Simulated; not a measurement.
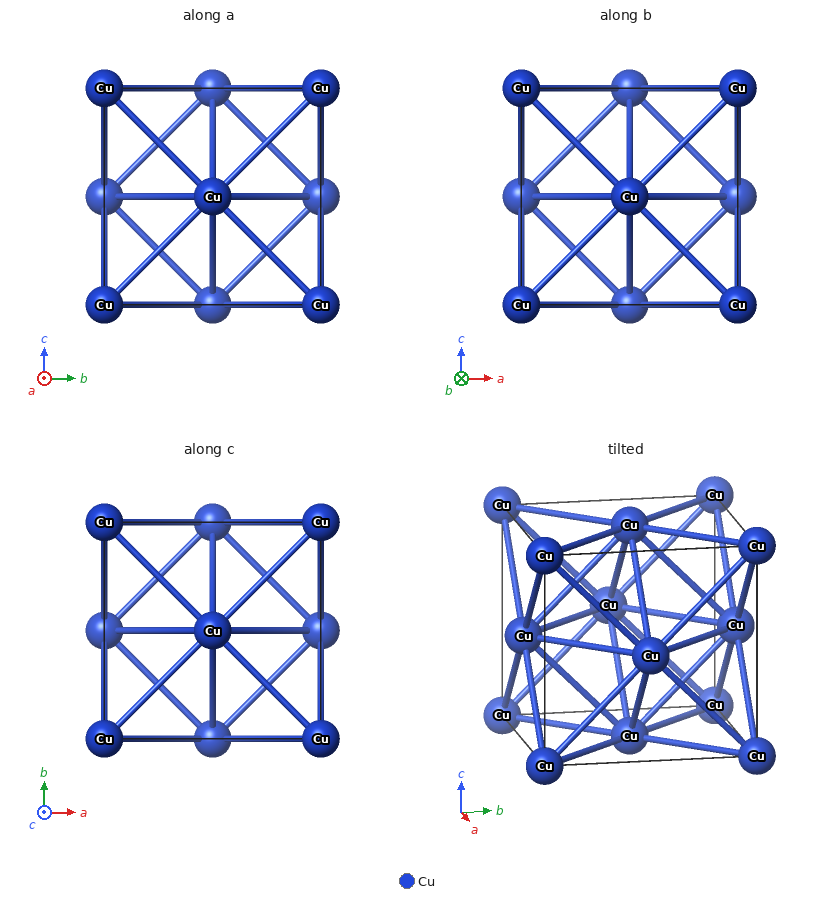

Structure drawing (ball-and-stick), viewed along the a axis, along the b axis, along the c axis and slightly off an axis. The lines enclose the conventional unit cell; boundary atoms appear with their images.

Lattice parameters: a = 3.6256 Å, b = 3.6256 Å, c = 3.6256 Å, α = 90.000°, β = 90.000°, γ = 90.000°.

Question: Write down what is shown as a CIF in P1 with every atom of the cell.

Answer:
```cif
data_structure
_symmetry_space_group_name_H-M 'P 1'
_symmetry_Int_Tables_number 1
_cell_length_a 3.6256
_cell_length_b 3.6256
_cell_length_c 3.6256
_cell_angle_alpha 90.000
_cell_angle_beta 90.000
_cell_angle_gamma 90.000
_cell_volume 47.66
loop_
_atom_site_label
_atom_site_type_symbol
_atom_site_fract_x
_atom_site_fract_y
_atom_site_fract_z
_atom_site_occupancy
Cu1 Cu 0.0000 0.0000 0.0000 1
Cu2 Cu 0.0000 0.5000 0.5000 1
Cu3 Cu 0.5000 0.0000 0.5000 1
Cu4 Cu 0.5000 0.5000 0.0000 1
```

Provenance: the standard structure of this element. The cell was then strained or its atoms displaced on purpose. A calculation with the program used it as input.

Timing: a run of the PBE single point with spin-orbit coupling behind this took 4.1 s (wall time) on 4 threads (processor not recorded). The program was a development build.
